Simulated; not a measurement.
## Single-point calculation, with input and output: GaCl2O (charge −1)

- system: GaCl2O, charge −1
- method: MP2/def2-SVP, RHF

The geometry was optimised with wB97X-V/def2-SVP.

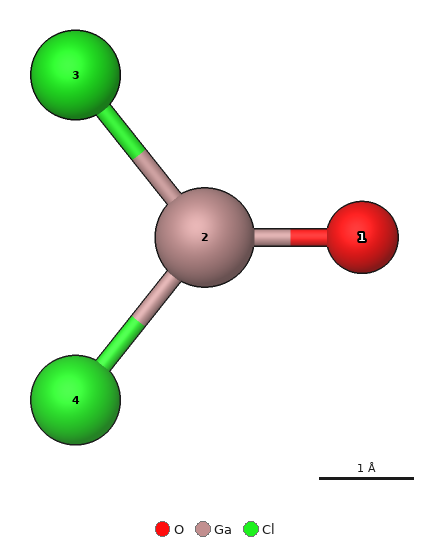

**Figure 1.** The structure (ball-and-stick view, seen on its broad side; atoms are numbered from 1 in the order of the input). Sticks mark near contacts. Bond lengths as drawn: Cl–Ga 2.22 Å and Ga–O 1.68 Å.

## Input
```yaml
basis:
  gaussian:
    orbitals: def2-SVP
crystal:
  periodic: [false, false, false]
  atoms:
    - {symbol: O, position_ang: [0.785432, 1.112974, 1.382479]}
    - {symbol: Ga, position_ang: [0.120588, 0.140829, 0.186727]}
    - {symbol: Cl, position_ang: [0.629515, -1.958472, -0.323179]}
    - {symbol: Cl, position_ang: [-1.479835, 0.644169, -1.266327]}
total_charge: -1
correlation:
  method: mp2
  frozen_orbitals: {Cl: 5, Ga: 9, O: 1}
```

Launch command:
```bash
dft run in.yaml --threads 1 --pin off --max-ram 3480MiB --events-out events.jsonl --progress --plain --runs-dir runs
```

## What the program printed
```
Functional definition: HF
  name "HF"
  exchange = exact_x
  correlation = 0
761 factors; integrals over basis functions are off by at most 1.0e-3 eV
mean field evaluation 1: about -79362.8058 eV, gradient 3.7e1 eV
mean field evaluation 2: about -79362.9090 eV, gradient 3.7e1 eV
mean field evaluation 4: about -79366.1285 eV, gradient 2.6e0 eV
mean field evaluation 8: about -79366.1678 eV, gradient 3.1e-1 eV
mean field evaluation 16: about -79366.1687 eV, gradient 1.7e-6 eV
mean field -79366.16868278 eV, -2916.6529027710 hartree, gradient 1.7e-6 eV, S^2 0.000000; 0 other end points of the search recorded, 0 dependent functions left out
20 core orbitals not correlated: weight in the atoms' cores, before any rotation towards them, 1.000 or more for the frozen orbitals, at most 0.000 for the correlated occupied ones
reference -79366.16868278 eV, -2916.6529027710 hartree; 17, 17 occupied and 45, 45 virtual orbitals, 761 factors
second order -18.36982032 eV of doubles, -0.00000000 eV of singles
Total energy: -79384.53850311 eV, -2917.3279812164 hartree
```

## Key numbers

| quantity | value |
| --- | --- |
| outcome | converged |
| total energy | −2917.327981 hartree |
| SCF energy | −2916.652903 hartree |
| MP2 energy | −2917.327981 hartree |
| correlation energy | −0.675078 hartree |
| basis functions | 82 |
| SCF solution under orbital rotations | stable |
| hardware | 1 thread of Arm Neoverse V2, 24 GiB of memory available, shared host |
| wall time | 1.1 s |
| peak memory | 0.15 GiB |
